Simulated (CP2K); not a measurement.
**C3H4FS− (SMILES C/C=C(/F)[S-]) at PM6**

What is the energy change on altering one bond length of C3H4FS− at PM6? 

Program for the calculation: CP2K 2026.2.

### 1 The molecule

C3H4FS−: 9 atoms, total charge -1, spin state singlet. SMILES: `C/C=C(/F)[S-]`. The shape is that of a GFN2-xTB optimisation.

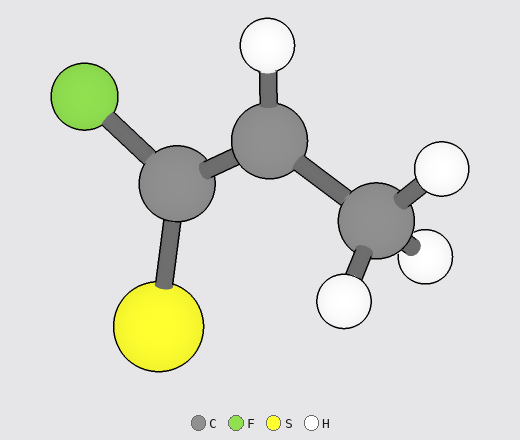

The structure, seen from a chosen angle (carbon grey, fluorine green, sulfur yellow, hydrogen white).

### 2 Energy and gradient at PM6

Input file cp2k_ase.py:

```python
import numpy as np
from ase import Atoms
from ase.calculators.cp2k import CP2K

atoms = Atoms(['C', 'C', 'C', 'F', 'S', 'H', 'H', 'H', 'H'],
              positions=[(-0.782350, -0.836070, -0.254870),
                         (0.246830, -0.087470, 0.534620),
                         (0.823650, 1.032500, 0.070800),
                         (1.764370, 1.606980, 0.936420),
                         (0.565170, 1.822560, -1.394050),
                         (-1.122580, -1.718710, 0.287810),
                         (-0.377620, -1.151570, -1.219740),
                         (-1.645750, -0.201140, -0.469180),
                         (0.528290, -0.467070, 1.508200)])
atoms.set_cell([15.4, 15.5, 14.9])
atoms.center()
template = """
&FORCE_EVAL
   METHOD QUICKSTEP
   &DFT
      CHARGE -1
      MULTIPLICITY 1
      &QS
         METHOD PM6
         EPS_DEFAULT 1.0E-10
         &SE
            &COULOMB
               CUTOFF [angstrom] 50
               RC_RANGE [angstrom] 0
            &END COULOMB
            &EXCHANGE
               CUTOFF [angstrom] 50
               RC_RANGE [angstrom] 0
            &END EXCHANGE
         &END SE
      &END QS
      &POISSON
         PERIODIC NONE
         POISSON_SOLVER ANALYTIC
      &END POISSON
      &SCF
         SCF_GUESS ATOMIC
         EPS_SCF 1.0E-06
         MAX_SCF 100
         ADDED_MOS 2
         &DIAGONALIZATION
            ALGORITHM STANDARD
         &END DIAGONALIZATION
         &MIXING
            METHOD DIRECT_P_MIXING
            ALPHA 0.4
         &END MIXING
      &END SCF
      &PRINT
         &MOMENTS
            PERIODIC F
            REFERENCE COM
            MAX_MOMENT 1
         &END MOMENTS
         &MO ON
            ENERGIES T
            OCCUPATION_NUMBERS T
            NDIGITS 6
            &EACH
               QS_SCF 0
            &END EACH
            ADD_LAST NUMERIC
         &END MO
         &HIRSHFELD OFF
         &END HIRSHFELD
      &END PRINT
   &END DFT
   &SUBSYS
   &END SUBSYS
&END FORCE_EVAL
"""
cp2k = CP2K(command="cp2k.psmp -s", label="molecule", inp=template, basis_set=None, basis_set_file=None, potential_file=None, pseudo_potential=None, xc=None, cutoff=None, max_scf=None, charge=None, uks=False,
            force_eval_method=None, print_level="LOW", poisson_solver=None, stress_tensor=False)
atoms.calc = cp2k
e = atoms.get_potential_energy()
f = atoms.get_forces()
print(f"energy = {e:.6f} eV")
print("forces (eV/angstrom):")
for s, v in zip(atoms.get_chemical_symbols(), f):
    print(f"{s:2s} {v[0]:10.5f} {v[1]:10.5f} {v[2]:10.5f}")
```

The run is started by

```console
$ OMP_NUM_THREADS=1 python cp2k_ase.py
```

Output:

```text
energy = -1068.936199 eV
forces (eV/angstrom):
C     0.26992    0.03819    0.41001
C     0.10578   -0.01674    0.21088
C     0.82881    0.20223    1.15904
F    -1.11546   -0.52078   -1.23591
S     0.18726    0.50260   -0.33141
H    -0.05360   -0.07067   -0.00047
H     0.07398   -0.02841   -0.14669
H    -0.11095    0.11316   -0.03117
H    -0.18573   -0.21957   -0.03428
```

molecule.out:

```text
CP2K| version string:                                       CP2K version 2026.2
 CP2K| Input file name                                              molecule.inp

[... 19 lines left out ...]
 *** WARNING in qs_kind_types.F:2264 :: Information provided in the input ***
[... 5 lines left out ...]
 *** WARNING in qs_kind_types.F:2264 :: Information provided in the input ***
[... 82 lines left out ...]
  *** SCF run converged in    24 steps ***
[... 9 lines left out ...]
  Heat of formation [kcal/mol]:                               -80.14926350145961
[... 14 lines left out ...]
 SE_DIPOLE| Moment [a.u.]           0.37458368       1.24993109      -0.97844897
[... 1 line left out ...]
 SE_DIPOLE| Derivative [a.u.]       0.00000000       0.00000000       0.00000000
[... 27 lines left out ...]
 -------------------------------------------------------------------------------
```

Wall time 0.91 s (1 thread of Arm Neoverse V1, shared host).

### 3 The distorted shape, same level

Input file calc.py:

```python
import numpy as np
from ase import Atoms
from ase.calculators.cp2k import CP2K

atoms = Atoms(['C', 'C', 'C', 'F', 'S', 'H', 'H', 'H', 'H'],
              positions=[(-0.691878, -1.112603, 0.257849),
                         (0.337302, -0.364003, 1.047339),
                         (0.914122, 0.755967, 0.583519),
                         (1.854842, 1.330447, 1.449139),
                         (0.565170, 1.822560, -1.394050),
                         (-1.032108, -1.995243, 0.800529),
                         (-0.287148, -1.428103, -0.707021),
                         (-1.555278, -0.477673, 0.043539),
                         (0.618762, -0.743603, 2.020919)])
atoms.set_cell([15.4, 15.8, 15.4])
atoms.center()
cp2k_input = """
&FORCE_EVAL
  METHOD QUICKSTEP
  &DFT
    CHARGE -1
    MULTIPLICITY 1
    &QS
      METHOD PM6
      EPS_DEFAULT 1.0E-10
      &SE
        &COULOMB
          CUTOFF [angstrom] 50
          RC_RANGE [angstrom] 0
        &END COULOMB
        &EXCHANGE
          CUTOFF [angstrom] 50
          RC_RANGE [angstrom] 0
        &END EXCHANGE
      &END SE
    &END QS
    &POISSON
      PERIODIC NONE
      POISSON_SOLVER ANALYTIC
    &END POISSON
    &SCF
      SCF_GUESS ATOMIC
      EPS_SCF 1.0E-06
      MAX_SCF 100
      ADDED_MOS 2
      &DIAGONALIZATION
        ALGORITHM STANDARD
      &END DIAGONALIZATION
      &MIXING
        METHOD DIRECT_P_MIXING
        ALPHA 0.4
      &END MIXING
    &END SCF
    &PRINT
      &MOMENTS
        PERIODIC F
        REFERENCE COM
        MAX_MOMENT 1
      &END MOMENTS
      &MO ON
        ENERGIES T
        OCCUPATION_NUMBERS T
        NDIGITS 6
        &EACH
          QS_SCF 0
        &END EACH
        ADD_LAST NUMERIC
      &END MO
      &HIRSHFELD OFF
      &END HIRSHFELD
    &END PRINT
  &END DFT
  &SUBSYS
  &END SUBSYS
&END FORCE_EVAL
"""
calc = CP2K(command="cp2k.psmp -s", label="gas", inp=cp2k_input, basis_set=None, basis_set_file=None, potential_file=None, pseudo_potential=None, xc=None, cutoff=None, max_scf=None, charge=None, uks=False,
            force_eval_method=None, print_level="LOW", poisson_solver=None, stress_tensor=False)
atoms.calc = calc
e = atoms.get_potential_energy()
f = atoms.get_forces()
print(f"energy = {e:.6f} eV")
print("forces (eV/angstrom):")
for s, v in zip(atoms.get_chemical_symbols(), f):
    print(f"{s:2s} {v[0]:10.5f} {v[1]:10.5f} {v[2]:10.5f}")
```

The run is started by

```console
$ OMP_NUM_THREADS=1 python calc.py
```

Output:

```text
energy = -1066.680793 eV
forces (eV/angstrom):
C     0.27578    0.05099    0.40332
C     0.29334    0.98732   -0.76790
C     0.46073    2.07601   -1.89717
F    -1.67680   -0.60966   -2.08077
S     0.89798   -2.32940    4.55058
H    -0.06151   -0.07566   -0.00790
H     0.06732   -0.02039   -0.16091
H    -0.11336    0.11739   -0.04763
H    -0.14348   -0.19660    0.00838
```

gas.out:

```text
CP2K| version string:                                       CP2K version 2026.2
 CP2K| Input file name                                                   gas.inp

[... 19 lines left out ...]
 *** WARNING in qs_kind_types.F:2264 :: Information provided in the input ***
[... 5 lines left out ...]
 *** WARNING in qs_kind_types.F:2264 :: Information provided in the input ***
[... 84 lines left out ...]
  *** SCF run converged in    26 steps ***
[... 9 lines left out ...]
  Heat of formation [kcal/mol]:                               -28.13835906958426
[... 14 lines left out ...]
 SE_DIPOLE| Moment [a.u.]           0.30394785       1.67554428      -1.65043852
[... 1 line left out ...]
 SE_DIPOLE| Derivative [a.u.]       0.00000000       0.00000000       0.00000000
[... 27 lines left out ...]
 -------------------------------------------------------------------------------
```

Run time: 0.91 s. Hardware: 1 thread of Arm Neoverse V1, shared host.

### 4 Summary of results

Level: PM6.

| quantity | value |
| --- | --- |
| first shape: total energy | -39.28268 Eh |
| first shape: HOMO energy | -3.32 eV |
| first shape: LUMO energy | 5.73 eV |
| first shape: HOMO–LUMO gap | 9.06 eV |
| first shape: heat of formation | -80.1 kcal/mol |
| distorted shape: total energy | -39.19980 Eh |
| distorted shape: HOMO energy | -3.57 eV |
| distorted shape: LUMO energy | 4.11 eV |
| distorted shape: HOMO–LUMO gap | 7.67 eV |
| distorted shape: heat of formation | -28.1 kcal/mol |
| energy change with the C3–S5 bond stretched from 1.684 to 2.274 Å | 2.255 eV |

In words: With the C3–S5 bond stretched from 1.684 to 2.274 Å the energy rises by 2.26 eV (52 kcal/mol). The first shape isn't relaxed at this level, so the change isn't measured from a minimum.
